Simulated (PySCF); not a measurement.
# PtCl6 (-2): NMR shieldings

Wanted: NMR shieldings for PtCl6 (-2) (`[Cl][Pt-2]([Cl])([Cl])([Cl])([Cl])[Cl]`).

Computed with PySCF 2.14.0 and routines of our own; the level stands in each step. Atoms count from 0.

### 1 The system as given

7 atoms, charge -2, multiplicity 1; geometry from: GFN2-xTB.

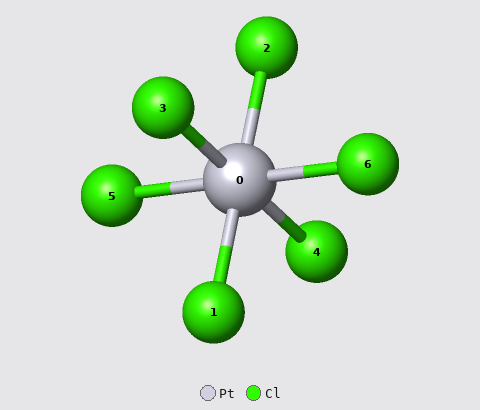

The starting geometry (platinum light grey, chlorine green); sticks join atoms by distance alone.

### 2 NMR shieldings: PBE0/pcSseg-1 Pt:us-x2c-TZVPall-2c in water, spin-free

Job settings and geometry (Å):

```
{"job": {"xc": "PBE0", "basis": {"default": "pcSseg-1", "Pt": "us-x2c-TZVPall-2c"}, "rel": "sf", "solvent": "water", "kind": "hnmr"}, "charge": -2, "multiplicity": 1}
Pt     0.002290     0.001770     0.000790
Cl    -0.022660    -0.011150     2.351880
Cl     0.018300     0.008390    -2.349300
Cl     2.353480     0.005540     0.019300
Cl    -2.345940    -0.007270    -0.021170
Cl    -0.007940     2.354020     0.009760
Cl     0.002470    -2.351310    -0.011270
```

Method: PBE0/pcSseg-1 Pt:us-x2c-TZVPall-2c GIAO NMR shielding, spin-free X2C, Gaussian nuclei, IEF-PCM water.

On the command line:

```bash
$ OMP_NUM_THREADS=1 python heavy_run.py task.json out
```

The driver reads the jobs from task.json and runs them one after another.

Log:

```text
spin-free SCF
coarse grid: 46832 points
cycle   1  E = -21182.0760600870  dE =  6.128e-01  |g| = 3.319e+00  |ddm| = 3.330e+00
cycle   2  E = -21175.2573955410  dE =  6.819e+00  |g| = 7.613e+00  |ddm| = 9.557e+00
cycle   3  E = -21183.6104036726  dE = -8.353e+00  |g| = 1.246e+00  |ddm| = 7.546e+00
cycle   4  E = -21183.8522045544  dE = -2.418e-01  |g| = 1.513e-01  |ddm| = 8.948e-01
cycle   5  E = -21183.8548207060  dE = -2.616e-03  |g| = 1.139e-01  |ddm| = 2.766e-01
cycle   6  E = -21183.8576729102  dE = -2.852e-03  |g| = 4.782e-03  |ddm| = 1.136e-01
cycle   7  E = -21183.8576758131  dE = -2.903e-06  |g| = 2.696e-03  |ddm| = 6.026e-03
final grid: 86072 points
cycle   8  E = -21183.8484593140  dE = -1.966e-05  |g| = 5.000e-03  |ddm| = 5.876e-03
cycle   9  E = -21183.8484438764  dE =  1.544e-05  |g| = 1.119e-02  |ddm| = 1.051e-02
cycle  10  E = -21183.8484621632  dE = -1.829e-05  |g| = 1.583e-03  |ddm| = 8.046e-03
cycle  11  E = -21183.8484626104  dE = -4.473e-07  |g| = 5.064e-04  |ddm| = 1.807e-03
cycle  12  E = -21183.8484626646  dE = -5.423e-08  |g| = 8.282e-05  |ddm| = 4.936e-04
cycle  13  E = -21183.8484626663  dE = -1.648e-09  |g| = 6.281e-06  |ddm| = 8.551e-05
converged SCF energy = -21183.8484626663
check of the scalar solution
cycle   1  E = -21183.8484626664  dE = -2.118e+04  |FDS-SDF| = 6.281e-06
cycle   2  E = -21183.8484626665  dE = -9.823e-11  |FDS-SDF| = 1.119e-05
converged, E = -21183.8484626665

Field gradients (au) and densities at the nuclei (bohr^-3)
atom        Vxx        Vyy        Vzz        centre      nuclear mean
  0 Pt    -0.0087    -0.0329     0.0416    1917861.922    1794688.064
  1 Cl    -1.5426    -1.5429     3.0855       2817.067       2817.015
  2 Cl    -1.5455    -1.5461     3.0915       2817.068       2817.016
  3 Cl    -1.5392    -1.5397     3.0789       2817.066       2817.014
  4 Cl    -1.5477    -1.5478     3.0954       2817.068       2817.016
  5 Cl    -1.5448    -1.5452     3.0900       2817.068       2817.016
  6 Cl    -1.5465    -1.5465     3.0931       2817.069       2817.017
without picture change
  0 Pt                           0.0483                   5103059.727

Core orbital energies (eV)
atom   shell        mean    spread
  0 Pt 1s       -78310.075   0.000
  0 Pt 2s       -13795.465   0.000
  0 Pt 3s        -3260.258   0.000
  0 Pt 4s         -711.903   0.000
  0 Pt 5s         -109.441   0.000
  0 Pt 2p       -12006.577   0.000
  0 Pt 3p        -2734.177   0.000
  0 Pt 4p         -537.616   0.000
  0 Pt 5p          -62.882   0.001
  0 Pt 3d        -2139.552   0.014
  0 Pt 4d         -319.023   0.111
  0 Pt 4f          -77.665   0.245
  1 Cl 1s        -2776.367   0.000
  1 Cl 2s         -260.030   0.000
  1 Cl 3s          -21.781   0.000
  1 Cl 2p         -196.753   0.208
  2 Cl 1s        -2776.369   0.000
  2 Cl 2s         -260.032   0.000
  2 Cl 3s          -21.785   0.000
  2 Cl 2p         -196.755   0.209
  3 Cl 1s        -2776.365   0.000
  3 Cl 2s         -260.028   0.000
  3 Cl 3s          -21.779   0.000
  3 Cl 2p         -196.750   0.208
  4 Cl 1s        -2776.370   0.000
  4 Cl 2s         -260.033   0.000
  4 Cl 3s          -21.791   0.000
  4 Cl 2p         -196.756   0.209
  5 Cl 1s        -2776.371   0.000
  5 Cl 2s         -260.034   0.000
  5 Cl 3s          -21.781   0.000
  5 Cl 2p         -196.756   0.209
  6 Cl 1s        -2776.368   0.000
  6 Cl 2s         -260.031   0.000
  6 Cl 3s          -21.777   0.000
  6 Cl 2p         -196.753   0.209

vertical triplet (scalar unrestricted SCF): 2.489 eV

Shielding tensors (ppm)
atom      isotropic    diamagn.    paramagn.     s11        s22        s33       span
  0 Pt    -1867.36     9592.41   -11459.77   -1880.51   -1871.21   -1850.35      30.16
  1 Cl      914.84     1140.11     -225.27     830.52     833.88    1080.12     249.60
  2 Cl      913.80     1140.11     -226.31     829.12     832.54    1079.73     250.62
  3 Cl      916.89     1140.12     -223.22     833.97     836.33    1080.38     246.40
  4 Cl      913.73     1140.11     -226.38     829.82     832.12    1079.25     249.43
  5 Cl      913.71     1140.11     -226.40     829.80     830.90    1080.41     250.61
  6 Cl      910.49     1140.12     -229.62     825.25     826.27    1079.95     254.70
```

Wall time 5 min (1 thread of Arm Neoverse V1, shared host); peak memory 1.6 GiB.

### 3 NMR shieldings: PBE0/pcSseg-1 Pt:us-x2c-TZVPall-2c in dichloromethane, spin–orbit

Job settings and geometry (Å):

```
{"job": {"xc": "PBE0", "basis": {"default": "pcSseg-1", "Pt": "us-x2c-TZVPall-2c"}, "rel": "so", "solvent": "dichloromethane", "kind": "hnmr"}, "charge": -2, "multiplicity": 1}
Pt     0.002290     0.001770     0.000790
Cl    -0.022660    -0.011150     2.351880
Cl     0.018300     0.008390    -2.349300
Cl     2.353480     0.005540     0.019300
Cl    -2.345940    -0.007270    -0.021170
Cl    -0.007940     2.354020     0.009760
Cl     0.002470    -2.351310    -0.011270
```

Method: PBE0/pcSseg-1 Pt:us-x2c-TZVPall-2c GIAO NMR shielding, X2C with spin-orbit coupling, screened-nuclear two-electron part, Gaussian nuclei, IEF-PCM dichloromethane.

Log:

```text
spin-free SCF
coarse grid: 46832 points
cycle   1  E = -21182.0486534734  dE =  6.402e-01  |g| = 3.319e+00  |ddm| = 3.330e+00
cycle   2  E = -21175.1766141281  dE =  6.872e+00  |g| = 7.632e+00  |ddm| = 9.563e+00
cycle   3  E = -21183.5816520004  dE = -8.405e+00  |g| = 1.246e+00  |ddm| = 7.567e+00
cycle   4  E = -21183.8220246739  dE = -2.404e-01  |g| = 1.556e-01  |ddm| = 8.891e-01
cycle   5  E = -21183.8247752460  dE = -2.751e-03  |g| = 1.183e-01  |ddm| = 2.863e-01
cycle   6  E = -21183.8278717378  dE = -3.096e-03  |g| = 4.844e-03  |ddm| = 1.178e-01
cycle   7  E = -21183.8278742924  dE = -2.555e-06  |g| = 3.126e-03  |ddm| = 6.353e-03
final grid: 86072 points
cycle   8  E = -21183.8186570525  dE = -1.806e-05  |g| = 6.057e-03  |ddm| = 7.270e-03
cycle   9  E = -21183.8186314916  dE =  2.556e-05  |g| = 1.415e-02  |ddm| = 1.369e-02
cycle  10  E = -21183.8186618418  dE = -3.035e-05  |g| = 1.850e-03  |ddm| = 1.015e-02
cycle  11  E = -21183.8186624861  dE = -6.444e-07  |g| = 4.641e-04  |ddm| = 2.045e-03
cycle  12  E = -21183.8186625319  dE = -4.573e-08  |g| = 6.902e-05  |ddm| = 4.533e-04
cycle  13  E = -21183.8186625330  dE = -1.099e-09  |g| = 7.110e-06  |ddm| = 7.115e-05
converged SCF energy = -21183.8186625330
two-component SCF
cycle   1  E = -21173.7169012805  dE = -2.117e+04  |FDS-SDF| = 4.024e+02
cycle   2  E = -21201.0224654003  dE = -2.731e+01  |FDS-SDF| = 1.680e+00
cycle   3  E = -21201.0297354391  dE = -7.270e-03  |FDS-SDF| = 8.651e-02
cycle   4  E = -21201.0308702401  dE = -1.135e-03  |FDS-SDF| = 5.425e-02
cycle   5  E = -21201.0312861611  dE = -4.159e-04  |FDS-SDF| = 3.481e-02
cycle   6  E = -21201.0316468823  dE = -3.607e-04  |FDS-SDF| = 1.272e-02
cycle   7  E = -21201.0319562213  dE = -3.093e-04  |FDS-SDF| = 6.178e-03
cycle   8  E = -21201.0320062061  dE = -4.998e-05  |FDS-SDF| = 1.201e-03
cycle   9  E = -21201.0320084674  dE = -2.261e-06  |FDS-SDF| = 5.072e-04
cycle  10  E = -21201.0320088793  dE = -4.119e-07  |FDS-SDF| = 1.486e-04
cycle  11  E = -21201.0320089047  dE = -2.535e-08  |FDS-SDF| = 5.655e-05
converged, E = -21201.0320089047

Field gradients (au) and densities at the nuclei (bohr^-3)
atom        Vxx        Vyy        Vzz        centre      nuclear mean
  0 Pt    -0.0086    -0.0333     0.0419    1929371.184    1805980.272
  1 Cl    -1.5201    -1.5205     3.0406       2817.043       2816.991
  2 Cl    -1.5230    -1.5237     3.0466       2817.043       2816.992
  3 Cl    -1.5168    -1.5174     3.0342       2817.041       2816.990
  4 Cl    -1.5253    -1.5254     3.0506       2817.044       2816.992
  5 Cl    -1.5221    -1.5225     3.0446       2817.043       2816.992
  6 Cl    -1.5240    -1.5241     3.0481       2817.044       2816.993
without picture change
  0 Pt                           0.0472                   5102194.726

Core orbital energies (eV)
atom   shell        mean    spread
  0 Pt 1s       -78290.964   0.000
  0 Pt 2s       -13790.321   0.000
  0 Pt 3s        -3258.144   0.000
  0 Pt 4s         -710.791   0.000
  0 Pt 5s         -108.699   0.000
  0 Pt 2p1/2    -13211.165   0.000
  0 Pt 2p3/2    -11487.590   0.000
  0 Pt 3p1/2     -2998.676   0.000
  0 Pt 3p3/2     -2617.750   0.000
  0 Pt 4p1/2      -600.374   0.000
  0 Pt 4p3/2      -509.305   0.000
  0 Pt 5p1/2       -72.898   0.000
  0 Pt 5p3/2       -57.623   0.001
  0 Pt 3d3/2     -2187.453   0.000
  0 Pt 3d5/2     -2105.610   0.001
  0 Pt 4d3/2      -328.516   0.000
  0 Pt 4d5/2      -311.343   0.047
  0 Pt 4f5/2       -78.768   0.124
  0 Pt 4f7/2       -75.357   0.173
  1 Cl 1s        -2775.554   0.000
  1 Cl 2s         -259.219   0.000
  1 Cl 3s          -20.984   0.000
  1 Cl 2p1/2      -197.061   0.000
  1 Cl 2p3/2      -195.382   0.135
  2 Cl 1s        -2775.556   0.000
  2 Cl 2s         -259.221   0.000
  2 Cl 3s          -20.989   0.000
  2 Cl 2p1/2      -197.063   0.000
  2 Cl 2p3/2      -195.384   0.135
  3 Cl 1s        -2775.552   0.000
  3 Cl 2s         -259.217   0.000
  3 Cl 3s          -20.983   0.000
  3 Cl 2p1/2      -197.059   0.000
  3 Cl 2p3/2      -195.380   0.135
  4 Cl 1s        -2775.556   0.000
  4 Cl 2s         -259.222   0.000
  4 Cl 3s          -20.995   0.000
  4 Cl 2p1/2      -197.065   0.000
  4 Cl 2p3/2      -195.385   0.136
  5 Cl 1s        -2775.557   0.000
  5 Cl 2s         -259.222   0.000
  5 Cl 3s          -20.984   0.000
  5 Cl 2p1/2      -197.065   0.000
  5 Cl 2p3/2      -195.385   0.135
  6 Cl 1s        -2775.554   0.000
  6 Cl 2s         -259.219   0.000
  6 Cl 3s          -20.980   0.000
  6 Cl 2p1/2      -197.062   0.000
  6 Cl 2p3/2      -195.382   0.135

Shielding tensors (ppm)
atom      isotropic    diamagn.    paramagn.     s11        s22        s33       span
  0 Pt     2870.43     8307.26    -5436.82    2855.62    2866.14    2889.54      33.92
  1 Cl      824.95     1122.59     -297.64     691.30     694.84    1088.70     397.39
  2 Cl      823.70     1122.58     -298.89     689.68     693.35    1088.06     398.38
  3 Cl      827.21     1122.59     -295.38     694.87     697.45    1089.30     394.43
  4 Cl      823.54     1122.58     -299.04     690.44     692.81    1087.37     396.93
  5 Cl      823.54     1122.58     -299.04     690.16     691.39    1089.07     398.91
  6 Cl      820.36     1122.59     -302.23     686.12     687.14    1087.81     401.69
```

Run time: 16 min. Hardware: 1 thread of Arm Neoverse V1, shared host; peak memory 2.1 GiB.

From this job:

```csv
quantity,value
energy from spin-orbit coupling,-17.2133 Eh
```

### 4 NMR shieldings: PBE0/pcSseg-1 Pt:us-x2c-TZVPall-2c in dichloromethane, spin-free

Job settings and geometry (Å):

```
{"job": {"xc": "PBE0", "basis": {"default": "pcSseg-1", "Pt": "us-x2c-TZVPall-2c"}, "rel": "sf", "solvent": "dichloromethane", "kind": "hnmr"}, "charge": -2, "multiplicity": 1}
Pt     0.002290     0.001770     0.000790
Cl    -0.022660    -0.011150     2.351880
Cl     0.018300     0.008390    -2.349300
Cl     2.353480     0.005540     0.019300
Cl    -2.345940    -0.007270    -0.021170
Cl    -0.007940     2.354020     0.009760
Cl     0.002470    -2.351310    -0.011270
```

Level: PBE0/pcSseg-1 Pt:us-x2c-TZVPall-2c GIAO NMR shielding, spin-free X2C, Gaussian nuclei, IEF-PCM dichloromethane.

Log:

```text
spin-free SCF
coarse grid: 46832 points
cycle   1  E = -21182.0486534734  dE =  6.402e-01  |g| = 3.319e+00  |ddm| = 3.330e+00
cycle   2  E = -21175.1766141281  dE =  6.872e+00  |g| = 7.632e+00  |ddm| = 9.563e+00
cycle   3  E = -21183.5816520004  dE = -8.405e+00  |g| = 1.246e+00  |ddm| = 7.567e+00
cycle   4  E = -21183.8220246739  dE = -2.404e-01  |g| = 1.556e-01  |ddm| = 8.891e-01
cycle   5  E = -21183.8247752460  dE = -2.751e-03  |g| = 1.183e-01  |ddm| = 2.863e-01
cycle   6  E = -21183.8278717378  dE = -3.096e-03  |g| = 4.844e-03  |ddm| = 1.178e-01
cycle   7  E = -21183.8278742924  dE = -2.555e-06  |g| = 3.126e-03  |ddm| = 6.353e-03
final grid: 86072 points
cycle   8  E = -21183.8186570525  dE = -1.806e-05  |g| = 6.057e-03  |ddm| = 7.270e-03
cycle   9  E = -21183.8186314916  dE =  2.556e-05  |g| = 1.415e-02  |ddm| = 1.369e-02
cycle  10  E = -21183.8186618418  dE = -3.035e-05  |g| = 1.850e-03  |ddm| = 1.015e-02
cycle  11  E = -21183.8186624861  dE = -6.444e-07  |g| = 4.641e-04  |ddm| = 2.045e-03
cycle  12  E = -21183.8186625319  dE = -4.573e-08  |g| = 6.902e-05  |ddm| = 4.533e-04
cycle  13  E = -21183.8186625330  dE = -1.099e-09  |g| = 7.110e-06  |ddm| = 7.115e-05
converged SCF energy = -21183.8186625330
check of the scalar solution
cycle   1  E = -21183.8186625328  dE = -2.118e+04  |FDS-SDF| = 7.110e-06
cycle   2  E = -21183.8186625329  dE = -9.095e-11  |FDS-SDF| = 1.414e-05
converged, E = -21183.8186625329

Field gradients (au) and densities at the nuclei (bohr^-3)
atom        Vxx        Vyy        Vzz        centre      nuclear mean
  0 Pt    -0.0086    -0.0329     0.0415    1917861.756    1794687.909
  1 Cl    -1.5480    -1.5482     3.0962       2817.060       2817.009
  2 Cl    -1.5509    -1.5514     3.1023       2817.061       2817.009
  3 Cl    -1.5446    -1.5450     3.0896       2817.059       2817.007
  4 Cl    -1.5531    -1.5531     3.1062       2817.061       2817.010
  5 Cl    -1.5501    -1.5505     3.1006       2817.061       2817.009
  6 Cl    -1.5520    -1.5520     3.1040       2817.062       2817.010
without picture change
  0 Pt                           0.0483                   5103059.278

Core orbital energies (eV)
atom   shell        mean    spread
  0 Pt 1s       -78309.285   0.000
  0 Pt 2s       -13794.675   0.000
  0 Pt 3s        -3259.468   0.000
  0 Pt 4s         -711.112   0.000
  0 Pt 5s         -108.650   0.000
  0 Pt 2p       -12005.788   0.000
  0 Pt 3p        -2733.387   0.000
  0 Pt 4p         -536.826   0.000
  0 Pt 5p          -62.089   0.001
  0 Pt 3d        -2138.762   0.014
  0 Pt 4d         -318.233   0.111
  0 Pt 4f          -76.875   0.245
  1 Cl 1s        -2775.562   0.000
  1 Cl 2s         -259.226   0.000
  1 Cl 3s          -20.976   0.000
  1 Cl 2p         -195.948   0.209
  2 Cl 1s        -2775.564   0.000
  2 Cl 2s         -259.228   0.000
  2 Cl 3s          -20.981   0.000
  2 Cl 2p         -195.950   0.210
  3 Cl 1s        -2775.560   0.000
  3 Cl 2s         -259.224   0.000
  3 Cl 3s          -20.974   0.000
  3 Cl 2p         -195.946   0.209
  4 Cl 1s        -2775.565   0.000
  4 Cl 2s         -259.229   0.000
  4 Cl 3s          -20.987   0.000
  4 Cl 2p         -195.951   0.210
  5 Cl 1s        -2775.566   0.000
  5 Cl 2s         -259.229   0.000
  5 Cl 3s          -20.976   0.000
  5 Cl 2p         -195.952   0.210
  6 Cl 1s        -2775.563   0.000
  6 Cl 2s         -259.227   0.000
  6 Cl 3s          -20.972   0.000
  6 Cl 2p         -195.949   0.210

Shielding tensors (ppm)
atom      isotropic    diamagn.    paramagn.     s11        s22        s33       span
  0 Pt    -1921.72     9592.12   -11513.84   -1935.06   -1925.62   -1904.49      30.57
  1 Cl      914.33     1140.14     -225.81     829.13     832.50    1081.37     252.24
  2 Cl      913.27     1140.13     -226.86     827.70     831.14    1080.99     253.29
  3 Cl      916.37     1140.14     -223.76     832.58     834.94    1081.61     249.03
  4 Cl      913.21     1140.13     -226.92     828.41     830.71    1080.51     252.11
  5 Cl      913.21     1140.13     -226.92     828.43     829.53    1081.65     253.22
  6 Cl      909.94     1140.14     -230.20     823.79     824.83    1081.21     257.41
```

It took 4 min on 1 thread of Arm Neoverse V1, shared host; peak memory 1.5 GiB.

### 5 Shieldings side by side

```csv
run,Pt0,Cl4,Cl5,Cl6,Cl2,Cl1,Cl3,time
"step 2, PBE0/pcSseg-1 Pt:us-x2c-TZVPall-2c in water, spin-free",-1867.4,913.7,913.7,910.5,913.8,914.8,916.9,5 min
"step 3, PBE0/pcSseg-1 Pt:us-x2c-TZVPall-2c in dichloromethane, spin–orbit",2870.4,823.5,823.5,820.4,823.7,824.9,827.2,16 min
"step 4, PBE0/pcSseg-1 Pt:us-x2c-TZVPall-2c in dichloromethane, spin-free",-1921.7,913.2,913.2,909.9,913.3,914.3,916.4,4 min
```

### 6 Summary of results

| quantity | value |
| --- | --- |
| shieldings (step 2, PBE0/pcSseg-1 Pt:us-x2c-TZVPall-2c in water, spin-free) | Pt0 -1867.4, Cl1 914.8, Cl2 913.8, Cl3 916.9, Cl4 913.7, Cl5 913.7, Cl6 910.5 ppm |
| energy from spin-orbit coupling (step 3, PBE0/pcSseg-1 Pt:us-x2c-TZVPall-2c in dichloromethane, spin–orbit) | -17.2133 Eh |
| shieldings (step 3, PBE0/pcSseg-1 Pt:us-x2c-TZVPall-2c in dichloromethane, spin–orbit) | Pt0 2870.4, Cl1 824.9, Cl2 823.7, Cl3 827.2, Cl4 823.5, Cl5 823.5, Cl6 820.4 ppm |
| shieldings (step 4, PBE0/pcSseg-1 Pt:us-x2c-TZVPall-2c in dichloromethane, spin-free) | Pt0 -1921.7, Cl1 914.3, Cl2 913.3, Cl3 916.4, Cl4 913.2, Cl5 913.2, Cl6 909.9 ppm |

What this shows: A continuum can't give the shift that close solvent molecules cause at an ion. A contracted two-component basis is stiff near heavy nuclei, so the absolute shieldings of the heavy atoms from it are rough. Pt0 moves most between the runs, by 4792 ppm; the labels say what changes from run to run. The geometry comes from tight binding, which is rough for metal atoms, and these values hang on it.
